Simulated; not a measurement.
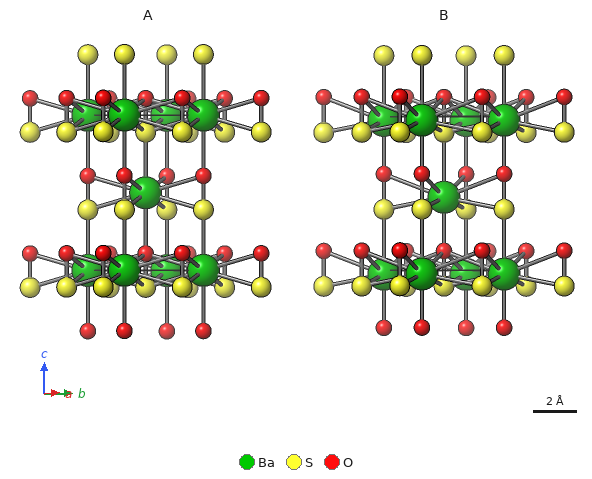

Two geometries of solid BaSO (a generated structure, set up in I4mm) (coarse preliminary run), drawn at one scale. One is the start of a relaxation, the other its converged end. Style: ball-and-stick. Shown: the conventional cell (2 times the calculation's cell), from a free direction. Lengths and directions refer to the drawn axes.

All numbers below come from an electronic-structure code, DFT PBEsol, scalar-relativistic, plane waves, PAW. Settings: plane-wave cutoff 420 eV; k-point mesh 8 × 8 × 8; occupations gaussian; smearing width 0.1 eV; no spin polarisation; cell and atoms relaxed; force threshold 0.05 eV/Å; at most 80 steps.

Which of the two is the end point?

Structure B is the relaxed one. The Ba atom moves most relative to the cell: 0.18 Å along −c. Largest moves by element: Ba 0.18 Å, O 0.13 Å, S 0.05 Å. The drawn cell changes as follows: a = b 4.109 → 4.275 Å (+4.0 %), c 7.327 → 7.259 Å (−0.9 %); the volume changes by +7.3 %. Some distances before and after: Ba–O 2.862 → 2.530 Å, Ba–O 3.014 → 3.217 Å, Ba–S 2.862 → 3.061 Å, O–S 1.602 → 1.668 Å. Among the angles between lasting bonds that change: Ba–S–Ba 149.2° → 158.7°, Ba–O–Ba 149.2° → 140.0°, Ba–S–O 74.6° → 79.4°. The space group stays I4mm (No. 107). The energy falls by 43.5 meV per atom in 4 accepted moves (6 points after the start). Largest force component: 1.9 eV/Å at the start, 0.01 eV/Å at the end. Pressure: 4.86 GPa at the start and 0.24 GPa at the end. The line search rejected the trial step at point 3 of the run. The SCF was repeated once at an unchanged geometry on a basis and grid sized afresh for the cell, which shifted the energy by 3.9 meV per atom at most. The run took of the order of 40 core-seconds on a shared host.
